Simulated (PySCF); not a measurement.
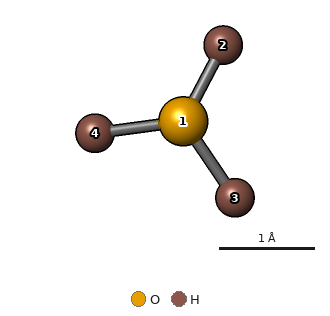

*The input geometry (ball-and-stick view, seen on its broad side; atoms are numbered from 1 in the order of the input).*

Bond lengths as drawn: H–O 0.94 to 1.00 Å.

## Run report: H3O (charge +2), geometry relaxation

- system: H3O, charge +2, multiplicity 2
- method: PBE/def2-TZVP, UKS (PySCF 2.14.0)

The atoms were displaced at random from an optimised geometry. The geometry is that of the parent species in another charge or spin state. Figures and captions count atoms from 1; the log counts them from 0 in places.

The program's output
```
#|     Arguments passed to driver run_optimizer():      |#
customengine              <pyscf.geomopt.geometric_solver.PySCFEngine object>
maxiter                   80
----------------------------------------------------------
Custom engine selected.
Bonds will be generated from interatomic distances less than 1.20 times sum of covalent radii
12 internal coordinates being used (instead of 12 Cartesians)
Internal coordinate system (atoms numbered from 1):
Distance 1-2
Distance 1-3
Distance 1-4
Angle 2-1-3
Angle 2-1-4
Angle 3-1-4
Translation-X 1-4
Translation-Y 1-4
Translation-Z 1-4
Rotation-A 1-4
Rotation-B 1-4
Rotation-C 1-4
<class 'geometric.internal.Distance'> : 3
<class 'geometric.internal.Angle'> : 3
<class 'geometric.internal.TranslationX'> : 1
<class 'geometric.internal.TranslationY'> : 1
<class 'geometric.internal.TranslationZ'> : 1
<class 'geometric.internal.RotationA'> : 1
<class 'geometric.internal.RotationB'> : 1
<class 'geometric.internal.RotationC'> : 1
> ===== Optimization Info: ====
> Job type: Energy minimization
> Maximum number of optimization cycles: 80
> Initial / maximum trust radius (Angstrom): 0.100 / 0.300
> Convergence Criteria:
> Will converge when all 5 criteria are reached:
>  |Delta-E| < 1.00e-06
>  RMS-Grad  < 3.00e-04
>  Max-Grad  < 4.50e-04
>  RMS-Disp  < 1.20e-03
>  Max-Disp  < 1.80e-03
> === End Optimization Info ===

Geometry optimization cycle 1
Cartesian coordinates (Angstrom)
 Atom        New coordinates             dX        dY        dZ
   O   0.171083  -0.037760  -0.071988    0.000000  0.000000  0.000000
   H   0.243357   0.898129  -0.023543   -0.000000  0.000000  0.000000
   H  -0.410176  -0.380322  -0.774973    0.000000  0.000000  0.000000
   H   0.040825  -0.504915   0.801202    0.000000  0.000000  0.000000

WARN: Mole.unit (angstrom) is changed to Bohr

WARN: HOMO -0.447817016720151 >= LUMO -0.447817016720151

converged SCF energy = -75.7404209867138  <S^2> = 0.75230442  2S+1 = 2.0023031
--------------- SecondOrderUKS_Scanner gradients ---------------
         x                y                z
0 O     0.0125827148     0.0443072868    -0.0180895895
1 H    -0.0318057389    -0.1186775951     0.0006282050
2 H     0.0323341978     0.0364851107     0.0742619252
3 H    -0.0131111520     0.0378852114    -0.0568003764
----------------------------------------------
cycle 1: E = -75.7404209867  dE = -75.7404  norm(grad) = 0.173983
Step    0 : Gradient = 8.699e-02/1.229e-01 (rms/max) Energy = -75.7404209867
Hessian Eigenvalues: 5.00000e-02 5.00000e-02 5.00000e-02 ... 4.78946e-01 5.24938e-01 6.00255e-01

Geometry optimization cycle 2
Cartesian coordinates (Angstrom)
 Atom        New coordinates             dX        dY        dZ
   O   0.040296  -0.002361  -0.029180   -0.130787  0.035399  0.042808
   H   0.312738   0.959609  -0.037497    0.069381  0.061480 -0.013954
   H  -0.396572  -0.426622  -0.847680    0.013604 -0.046300 -0.072707
   H   0.088627  -0.555494   0.845054    0.047802 -0.050579  0.043852
converged SCF energy = -75.7729957254832  <S^2> = 0.75281111  2S+1 = 2.0028091
--------------- SecondOrderUKS_Scanner gradients ---------------
         x                y                z
0 O     0.0079076680     0.0200082618    -0.0095093113
1 H    -0.0186036293    -0.0552235729     0.0015091727
2 H     0.0158130642     0.0173812580     0.0372230732
3 H    -0.0051166054     0.0178339483    -0.0292229561
----------------------------------------------
cycle 2: E = -75.7729957255  dE = -0.0325747  norm(grad) = 0.0841857
Step    1 : Displace = 1.041e-01/1.421e-01 (rms/max) Trust = 1.000e-01 (=) Grad = 4.209e-02/5.829e-02 (rms/max) E (change) = -75.7729957255 (-3.257e-02) Quality = 1.016
Hessian Eigenvalues: 5.00000e-02 5.00000e-02 5.00000e-02 ... 4.77250e-01 5.17710e-01 5.86545e-01
Inverse iteration for Cartesians failed
Internal coordinate system may have changed
-- Added: --
Out-of-Plane 1-2-3-4
-- Deleted: --
Angle 2-1-3
Refreshing coordinate system and resetting rotations
Updating Hessian using 1 steps from history
Skipping optimization step
Hessian Eigenvalues: 5.00000e-02 5.00000e-02 5.00000e-02 ... 4.91791e-01 5.41984e-01 5.96952e-01

Geometry optimization cycle 3
Cartesian coordinates (Angstrom)
 Atom        New coordinates             dX        dY        dZ
   O   0.038317  -0.056390   0.047686   -0.001979 -0.054029  0.076866
   H   0.292378   1.010118  -0.160410   -0.020359  0.050509 -0.122913
   H  -0.393161  -0.333060  -0.940819    0.003411  0.093562 -0.093140
   H   0.107536  -0.645532   0.984242    0.018909 -0.090038  0.139188
converged SCF energy = -75.7731138850361  <S^2> = 0.75344136  2S+1 = 2.0034384
--------------- SecondOrderUKS_Scanner gradients ---------------
         x                y                z
0 O     0.0089201395    -0.0254602617     0.0359956669
1 H    -0.0082962781     0.0047030699    -0.0243963691
2 H     0.0006499056     0.0217894674    -0.0137606685
3 H    -0.0012746297    -0.0010326867     0.0021609441
----------------------------------------------
cycle 3: E = -75.773113885  dE = -0.00011816  norm(grad) = 0.0581509
Step    2 : Displace = 1.343e-01/1.668e-01 (rms/max) Trust = 1.414e-01 (+) Grad = 2.908e-02/4.498e-02 (rms/max) E (change) = -75.7731138850 (-1.182e-04) Quality = 0.008
Hessian Eigenvalues: 5.00000e-02 5.00000e-02 5.00000e-02 ... 4.58071e-01 5.02593e-01 5.59764e-01

Geometry optimization cycle 4
Cartesian coordinates (Angstrom)
 Atom        New coordinates             dX        dY        dZ
   O   0.038721  -0.030542   0.003298    0.000404  0.025849 -0.044389
   H   0.323299   1.034360  -0.082734    0.030921  0.024242  0.077676
   H  -0.417353  -0.415044  -0.927972   -0.024192 -0.081984  0.012847
   H   0.100407  -0.613635   0.938111   -0.007129  0.031897 -0.046131
converged SCF energy = -75.7811666891599  <S^2> = 0.75336052  2S+1 = 2.0033577
--------------- SecondOrderUKS_Scanner gradients ---------------
         x                y                z
0 O     0.0081096143    -0.0107601939     0.0128708687
1 H    -0.0036455896     0.0048270368    -0.0083286787
2 H    -0.0025757908     0.0068220988    -0.0069474061
3 H    -0.0018874431    -0.0008900446     0.0024055253
----------------------------------------------
cycle 4: E = -75.7811666892  dE = -0.0080528  norm(grad) = 0.0237644
Step    3 : Displace = 7.226e-02/8.687e-02 (rms/max) Trust = 6.717e-02 (-) Grad = 1.188e-02/1.863e-02 (rms/max) E (change) = -75.7811666892 (-8.053e-03) Quality = 1.001
Hessian Eigenvalues: 5.00000e-02 5.00000e-02 5.00000e-02 ... 4.01456e-01 4.94581e-01 5.58033e-01

Geometry optimization cycle 5
Cartesian coordinates (Angstrom)
 Atom        New coordinates             dX        dY        dZ
   O   0.017389  -0.008844  -0.015356   -0.021332  0.021698 -0.018653
   H   0.341970   1.030239  -0.044626    0.018671 -0.004122  0.038108
   H  -0.417320  -0.453244  -0.912812    0.000033 -0.038199  0.015160
   H   0.102965  -0.592947   0.903468    0.002557  0.020688 -0.034643
converged SCF energy = -75.7826897875298  <S^2> = 0.75326814  2S+1 = 2.0032655
--------------- SecondOrderUKS_Scanner gradients ---------------
         x                y                z
0 O     0.0019571089    -0.0001551263     0.0012952296
1 H    -0.0016307229    -0.0024582423    -0.0009320247
2 H     0.0003612919     0.0016931382     0.0011059730
3 H    -0.0006870150     0.0009204826    -0.0014690509
----------------------------------------------
cycle 5: E = -75.7826897875  dE = -0.0015231  norm(grad) = 0.004775
Step    4 : Displace = 4.004e-02/4.249e-02 (rms/max) Trust = 9.499e-02 (+) Grad = 2.388e-03/3.094e-03 (rms/max) E (change) = -75.7826897875 (-1.523e-03) Quality = 1.027
Hessian Eigenvalues: 5.00000e-02 5.00000e-02 5.00000e-02 ... 3.66910e-01 4.93693e-01 5.57606e-01

Geometry optimization cycle 6
Cartesian coordinates (Angstrom)
 Atom        New coordinates             dX        dY        dZ
   O   0.016251  -0.007399  -0.018460   -0.001138  0.001445 -0.003104
   H   0.345390   1.034794  -0.039159    0.003420  0.004555  0.005467
   H  -0.419900  -0.460096  -0.914817   -0.002580 -0.006852 -0.002005
   H   0.103229  -0.592102   0.903103    0.000264  0.000845 -0.000365
converged SCF energy = -75.7827380597201  <S^2> = 0.75329068  2S+1 = 2.003288
--------------- SecondOrderUKS_Scanner gradients ---------------
         x                y                z
0 O     0.0014597052     0.0001943284    -0.0002165477
1 H    -0.0007469979    -0.0008267107     0.0000303933
2 H    -0.0002456731     0.0003418840     0.0004238268
3 H    -0.0004664831     0.0002909388    -0.0002376328
----------------------------------------------
cycle 6: E = -75.7827380597  dE = -4.82722e-05  norm(grad) = 0.00204288
Step    5 : Displace = 5.785e-03/7.891e-03 (rms/max) Trust = 1.343e-01 (+) Grad = 1.021e-03/1.488e-03 (rms/max) E (change) = -75.7827380597 (-4.827e-05) Quality = 1.214
Hessian Eigenvalues: 4.99998e-02 5.00000e-02 5.00000e-02 ... 2.88225e-01 4.93666e-01 5.55250e-01

Geometry optimization cycle 7
Cartesian coordinates (Angstrom)
 Atom        New coordinates             dX        dY        dZ
   O   0.013014  -0.006517  -0.018034   -0.003238  0.000882  0.000426
   H   0.347187   1.035952  -0.038511    0.001797  0.001158  0.000648
   H  -0.419576  -0.461795  -0.916020    0.000325 -0.001700 -0.001203
   H   0.104309  -0.592467   0.903228    0.001080 -0.000365  0.000125
converged SCF energy = -75.782748627856  <S^2> = 0.75329913  2S+1 = 2.0032964
--------------- SecondOrderUKS_Scanner gradients ---------------
         x                y                z
0 O     0.0005353103     0.0001705381    -0.0001844574
1 H    -0.0002121840    -0.0002073932     0.0001075581
2 H    -0.0001774686    -0.0000176118     0.0000274086
3 H    -0.0001452004     0.0000549435     0.0000494471
----------------------------------------------
cycle 7: E = -75.7827486279  dE = -1.05681e-05  norm(grad) = 0.000713001
Step    6 : Displace = 2.355e-03/3.376e-03 (rms/max) Trust = 1.900e-01 (+) Grad = 3.565e-04/5.913e-04 (rms/max) E (change) = -75.7827486279 (-1.057e-05) Quality = 1.276
Hessian Eigenvalues: 4.99981e-02 5.00000e-02 5.00000e-02 ... 2.90812e-01 4.93750e-01 5.51334e-01

Geometry optimization cycle 8
Cartesian coordinates (Angstrom)
 Atom        New coordinates             dX        dY        dZ
   O   0.011298  -0.006193  -0.017380   -0.001715  0.000324  0.000654
   H   0.347758   1.036079  -0.038894    0.000571  0.000127 -0.000383
   H  -0.418992  -0.461891  -0.916321    0.000583 -0.000095 -0.000301
   H   0.104839  -0.592853   0.903260    0.000530 -0.000385  0.000032
converged SCF energy = -75.7827499993976  <S^2> = 0.75330064  2S+1 = 2.0032979
--------------- SecondOrderUKS_Scanner gradients ---------------
         x                y                z
0 O     0.0000554192     0.0000883609     0.0000180854
1 H    -0.0000155065    -0.0000488528     0.0000207405
2 H    -0.0000436315    -0.0000382811    -0.0000738739
3 H     0.0000041307    -0.0000007479     0.0000349618
----------------------------------------------
cycle 8: E = -75.7827499994  dE = -1.37154e-06  norm(grad) = 0.00015598
Step    7 : Displace = 1.099e-03/1.858e-03 (rms/max) Trust = 2.687e-01 (+) Grad = 7.799e-05/1.059e-04 (rms/max) E (change) = -75.7827499994 (-1.372e-06) Quality = 1.054
Hessian Eigenvalues: 4.99886e-02 5.00000e-02 5.00000e-02 ... 2.88515e-01 4.93848e-01 5.41194e-01

Geometry optimization cycle 9
Cartesian coordinates (Angstrom)
 Atom        New coordinates             dX        dY        dZ
   O   0.011202  -0.006190  -0.017318   -0.000096  0.000003  0.000062
   H   0.347746   1.036095  -0.038987   -0.000012  0.000017 -0.000093
   H  -0.418888  -0.461854  -0.916236    0.000104  0.000036  0.000085
   H   0.104825  -0.592931   0.903210   -0.000014 -0.000078 -0.000050
converged SCF energy = -75.7827500262357  <S^2> = 0.75330039  2S+1 = 2.0032977
--------------- SecondOrderUKS_Scanner gradients ---------------
         x                y                z
0 O     0.0000195870     0.0000587131     0.0000286381
1 H    -0.0000078306    -0.0000396768     0.0000045512
2 H    -0.0000184183    -0.0000190092    -0.0000450510
3 H     0.0000070718     0.0000004528     0.0000117726
----------------------------------------------
cycle 9: E = -75.7827500262  dE = -2.68381e-08  norm(grad) = 9.60536e-05
```

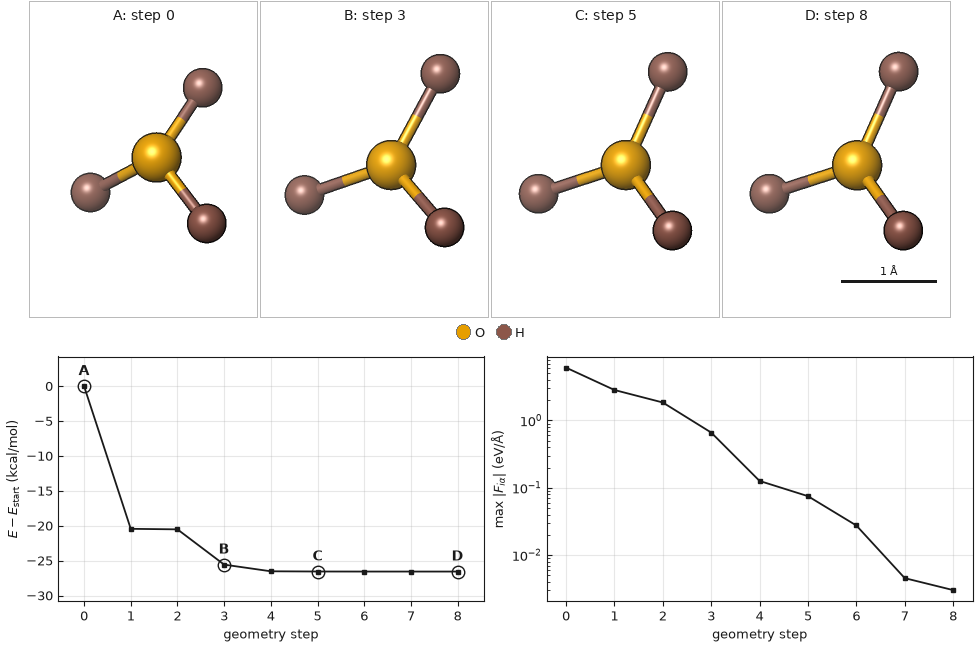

*Frames of the relaxation (ball-and-stick view, seen at a tilt) above the curves, on which the letters mark them (steps are counted from 0).*

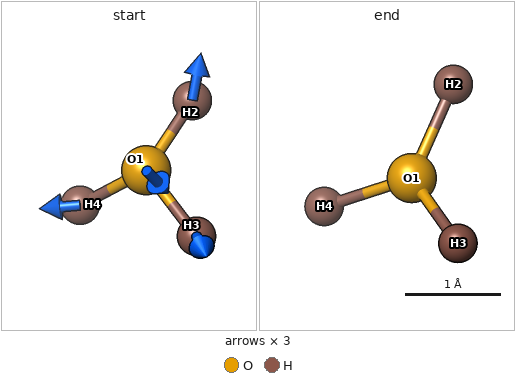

*Before (left) and after (right) the relaxation, at one scale (ball-and-stick view, seen at a tilt). The blue arrows give the displacements, magnified 3 times.*

The largest moves after the best rigid fit, 0.17 Å, are those of O1 and H2. By element the largest moves are H 0.17 Å, O 0.17 Å. Among the contacts that change: O1–H2 0.940 → 1.095 Å, O1–H3 0.974 → 1.096 Å, O1–H4 0.999 → 1.096 Å. Among the angles that change: H3–O1–H4 112.9° → 120.0°, H2–O1–H3 115.7° → 120.0°. Over 8 geometry steps the energy falls by 26.6 kcal/mol. The largest force component goes from 6.1 to 0.003 eV/Å. (Atoms are counted from 1 in the order of the input.)

```
Step    8 : Displace = 1.105e-04/1.335e-04 (rms/max) Trust = 3.000e-01 (+) Grad = 4.803e-05/6.820e-05 (rms/max) E (change) = -75.7827500262 (-2.684e-08) Quality = 1.394
Hessian Eigenvalues: 4.99886e-02 5.00000e-02 5.00000e-02 ... 2.88515e-01 4.93848e-01 5.41194e-01
Converged! =D

converged: True
O           0.01120198       -0.00618982       -0.01731750
H           0.34774568        1.03609508       -0.03898673
H          -0.41888836       -0.46185427       -0.91623599
H           0.10482456       -0.59293087        0.90320992

WARN: HOMO -0.398819788701182 >= LUMO -0.398819788701175

converged SCF energy = -75.7827500262377  <S^2> = 0.75330038  2S+1 = 2.0032977
Final energy -75.7827500262377
frequencies (1/cm) [1026.4 1302.4 1302.5 2347.9 2349.4 2483. ]
temperature 298.1500 [K]
pressure 101325.00 [Pa]
Rotational constants [GHz] 278.50982 278.38759 139.22435
Symmetry number 1
Zero-point energy (ZPE) 0.02463 [Eh]   64668.322 [J/mol]
                           tot       elec      trans        rot        vib
Entropy [J/mol/K]       210.665      5.763    145.483     58.838      0.581
Cv [J/mol/K]             27.666      0.000     12.472     12.472      2.723
Cp [J/mol/K]             35.981      0.000     20.786     12.472      2.723
Internal energy [J/mol]                      3718.434   3718.434  64814.673
Internal energy [Eh]   -75.75523  -75.78275
Enthalpy [J/mol]                             6197.391   3718.434  64814.673
Enthalpy [Eh]          -75.75429
Gibbs free energy [J/mol]                  -37178.378 -13824.024  64641.435
Gibbs free energy [Eh] -75.77821
```

Trajectory as extended XYZ (Å, eV, eV/Å), 9 frames, from step=0 to step=8
```
4
Properties=species:S:1:pos:R:3:forces:R:3 step=0 energy=-2061.00185
O     0.1711   -0.0378   -0.0720   -0.6470  -2.2784   0.9302
H     0.2434    0.8981   -0.0235    1.6355   6.1026  -0.0323
H    -0.4102   -0.3803   -0.7750   -1.6627  -1.8761  -3.8187
H     0.0408   -0.5049    0.8012    0.6742  -1.9481   2.9208
4
Properties=species:S:1:pos:R:3:forces:R:3 step=1 energy=-2061.88825
O     0.0403   -0.0024   -0.0292   -0.4066  -1.0289   0.4890
H     0.3127    0.9596   -0.0375    0.9566   2.8397  -0.0776
H    -0.3966   -0.4266   -0.8477   -0.8131  -0.8938  -1.9141
H     0.0886   -0.5555    0.8451    0.2631  -0.9171   1.5027
4
Properties=species:S:1:pos:R:3:forces:R:3 step=2 energy=-2061.89147
O     0.0383   -0.0564    0.0477   -0.4587   1.3092  -1.8510
H     0.2924    1.0101   -0.1604    0.4266  -0.2418   1.2545
H    -0.3932   -0.3331   -0.9408   -0.0334  -1.1205   0.7076
H     0.1075   -0.6455    0.9842    0.0655   0.0531  -0.1111
4
Properties=species:S:1:pos:R:3:forces:R:3 step=3 energy=-2062.11060
O     0.0387   -0.0305    0.0033   -0.4170   0.5533  -0.6618
H     0.3233    1.0344   -0.0827    0.1875  -0.2482   0.4283
H    -0.4174   -0.4150   -0.9280    0.1325  -0.3508   0.3573
H     0.1004   -0.6136    0.9381    0.0971   0.0458  -0.1237
4
Properties=species:S:1:pos:R:3:forces:R:3 step=4 energy=-2062.15204
O     0.0174   -0.0088   -0.0154   -0.1006   0.0080  -0.0666
H     0.3420    1.0302   -0.0446    0.0839   0.1264   0.0479
H    -0.4173   -0.4532   -0.9128   -0.0186  -0.0871  -0.0569
H     0.1030   -0.5929    0.9035    0.0353  -0.0473   0.0755
4
Properties=species:S:1:pos:R:3:forces:R:3 step=5 energy=-2062.15336
O     0.0163   -0.0074   -0.0185   -0.0751  -0.0100   0.0111
H     0.3454    1.0348   -0.0392    0.0384   0.0425  -0.0016
H    -0.4199   -0.4601   -0.9148    0.0126  -0.0176  -0.0218
H     0.1032   -0.5921    0.9031    0.0240  -0.0150   0.0122
4
Properties=species:S:1:pos:R:3:forces:R:3 step=6 energy=-2062.15364
O     0.0130   -0.0065   -0.0180   -0.0275  -0.0088   0.0095
H     0.3472    1.0360   -0.0385    0.0109   0.0107  -0.0055
H    -0.4196   -0.4618   -0.9160    0.0091   0.0009  -0.0014
H     0.1043   -0.5925    0.9032    0.0075  -0.0028  -0.0025
4
Properties=species:S:1:pos:R:3:forces:R:3 step=7 energy=-2062.15368
O     0.0113   -0.0062   -0.0174   -0.0029  -0.0045  -0.0009
H     0.3478    1.0361   -0.0389    0.0008   0.0025  -0.0011
H    -0.4190   -0.4619   -0.9163    0.0022   0.0020   0.0038
H     0.1048   -0.5929    0.9033   -0.0002   0.0000  -0.0018
4
Properties=species:S:1:pos:R:3:forces:R:3 step=8 energy=-2062.15368
O     0.0112   -0.0062   -0.0173   -0.0010  -0.0030  -0.0015
H     0.3477    1.0361   -0.0390    0.0004   0.0020  -0.0002
H    -0.4189   -0.4619   -0.9162    0.0009   0.0010   0.0023
H     0.1048   -0.5929    0.9032   -0.0004   0.0000  -0.0006
```

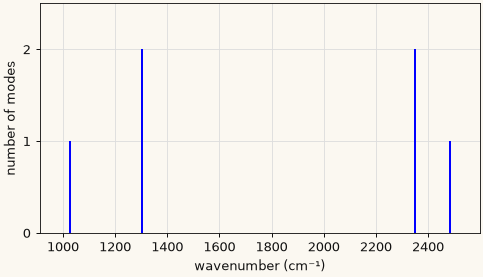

*Harmonic vibrational wavenumbers from the force constants; neighbouring modes closer than 7 cm⁻¹ are counted in one stick.*

6 modes from 1026 to 2483 cm⁻¹, none imaginary.

This output came from the following input.

Input (calc.py)
```python
import numpy
from pyscf import gto, dft, symm
from pyscf.hessian import thermo
from pyscf.geomopt.geometric_solver import kernel as optimise

mol = gto.M(
    atom='O 0.171083 -0.037760 -0.071988; H 0.243357 0.898129 -0.023543; H -0.410176 -0.380322 -0.774973; H 0.040825 -0.504915 0.801202',
    verbose=3,
    charge=2,
    max_memory=1860,
    spin=1,
    basis='def2-tzvp',
)

myscf = dft.UKS(mol, xc='pbe')
myscf.conv_tol = 1e-10
myscf.grids.level = 4
myscf = myscf.newton()
converged, mol_eq = optimise(myscf, maxsteps=80)
print('converged:', converged)
print(mol_eq.tostring())

myscf.reset(mol_eq)
mol = mol_eq
myscf.kernel()
e_tot = myscf.e_tot
print('Final energy', e_tot)
hess = myscf.Hessian().kernel()
modes = thermo.harmonic_analysis(mol, hess)
print('frequencies (1/cm)', numpy.round(modes['freq_wavenumber'], 1))
symm.geom.TOLERANCE = 1e-3  # for the symmetry number
th = thermo.thermo(myscf, modes['freq_au'], 298.15, 101325)
thermo.dump_thermo(mol, th)
```

Launched with:
```bash
OMP_NUM_THREADS=1 python calc.py
```

Key numbers

| quantity | value |
| --- | --- |
| outcome | converged |
| total energy | −75.782750 hartree |
| basis functions | 49 |
| ⟨S²⟩ | 0.753 |
| zero-point energy | 0.024631 hartree |
| wavenumbers, lowest and highest | 1026 and 2483 cm⁻¹ |
| hardware | 1 thread of Arm Neoverse N1, 24 GiB of memory available, shared host |
| wall time | 2 min |
| peak memory | 0.88 GiB |

Notes

Further notes kept with the run: dipole of an ion depends on the origin; symmetry number missed.
